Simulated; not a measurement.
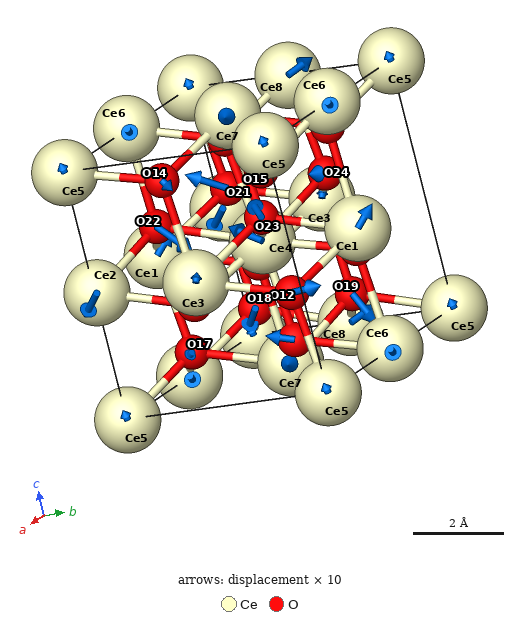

This is a relaxation of solid CeO2 (a generated structure, set up in P1). The starting structure is drawn; blue arrows show the displacements, 10 times their true length.

The picture is a ball-and-stick view of the cell of the calculation, reduced to other axes, seen slightly off an axis. Lengths and directions refer to the drawn axes.

Level of theory: DFT PBE+U, scalar-relativistic, plane waves, PAW.

The input:
```yaml
crystal:
  lattice:
    - [0.0, 5.4708741443, -5.4708741443]
    - [5.4708741443, 5.4708741443, 0.0]
    - [5.4708741443, 0.0, -5.4708741443]
  atoms:
    - { symbol: Ce, position: [-0.003069008, 0.0023842159, 0.4938456848] }
    - { symbol: Ce, position: [0.0094286124, 0.4837930837, 0.5094664626] }
    - { symbol: Ce, position: [0.5015971838, -0.0005714477, 0.4974102838] }
    - { symbol: Ce, position: [0.5162620437, 0.4920804904, 0.4932429841] }
    - { symbol: Ce, position: [0.002702314, 0.0018110551, 0.9966324051] }
    - { symbol: Ce, position: [0.0021924098, 0.4898773584, 1.0052728783] }
    - { symbol: Ce, position: [0.4989983447, 0.0081032143, 1.0000530863] }
    - { symbol: Ce, position: [0.4955906195, 0.4955598844, 0.9980696008] }
    - { symbol: O, position: [0.377013604, 0.3699376355, 0.3790588648] }
    - { symbol: O, position: [0.3822727391, 0.8730629092, 0.3738361335] }
    - { symbol: O, position: [0.87170656, 0.3742388755, 0.3799824104] }
    - { symbol: O, position: [0.8639134064, 0.8836948048, 0.3749802706] }
    - { symbol: O, position: [0.3694177008, 0.3802828236, 0.8772001049] }
    - { symbol: O, position: [0.3712570713, 0.8756579411, 0.8805201741] }
    - { symbol: O, position: [0.865767456, 0.3890886663, 0.8672799591] }
    - { symbol: O, position: [0.8758282658, 0.8886909585, 0.8709925549] }
    - { symbol: O, position: [0.1289643415, 0.1209038771, 0.1278747453] }
    - { symbol: O, position: [0.1328122871, 0.6095235105, 0.1344206738] }
    - { symbol: O, position: [0.6155116413, 0.1246377775, 0.1388890836] }
    - { symbol: O, position: [0.6365795866, 0.624629473, 0.1208892317] }
    - { symbol: O, position: [0.1396377921, 0.1296760851, 0.61557486] }
    - { symbol: O, position: [0.1094650942, 0.6323349246, 0.637271253] }
    - { symbol: O, position: [0.6345684323, 0.1139265576, 0.6205763126] }
    - { symbol: O, position: [0.6295578754, 0.6309729951, 0.6235111517] }
basis:
  ecutwfc: 420
  xc_grid: 2
kpoints:
  mp_grid: { grid: [2, 2, 2], shift: [0.0, 0.0, 0.0] }
hamiltonian:
  xc: pbe
  hubbard: { sites: [{ species: Ce, l: f, u_eff: 4.5 }] }
scf:
  occupations: { method: gaussian, width: 0.02 }
output:
  forces: true
  stress: false
  eigenvalues: true
relax:
  adjacent_minimum: "off"
  f_tol: 0.03
  max_steps: 25
```

Launched with:
```bash
dft run input.yaml --threads 8 --pin off --max-ram 14336MiB --backend cpu --events-out ev --progress --plain --runs-dir out
```

> What happened in the run?

Over 2 accepted moves (4 points after the start) the energy falls by 0.718 eV per cell of the calculation. The largest force component goes from 1.1 to 0.0057 eV/Å. The line search rejected the trial step at point 1 of the run. 1 step only repeated the SCF at the same geometry. The atom that moves furthest is O22 (0.12 Å roughly along [0 3 −2]). Largest moves by element: O 0.12 Å, Ce 0.11 Å. The cell doesn't change. Among the contacts that change: Ce4–O22 2.571 → 2.372 Å, Ce2–O12 2.528 → 2.370 Å, Ce6–O16 2.520 → 2.371 Å, Ce2–O21 2.239 → 2.369 Å. Bond angles that change, for instance: Ce1–O22–Ce6 116.0° → 109.6°, Ce2–O22–Ce4 103.4° → 109.4°, Ce5–O15–Ce6 104.3° → 109.5°. The space group (tolerance 0.01 Å) goes from P1 (No. 1) to Fm-3m (No. 225). Cost: 32 s on 8 threads of Intel(R) Xeon(R) Platinum 8259CL CPU @ 2.50GHz (Skylake/Cascade Lake), with other jobs on the host, peak memory 2.3 GiB.
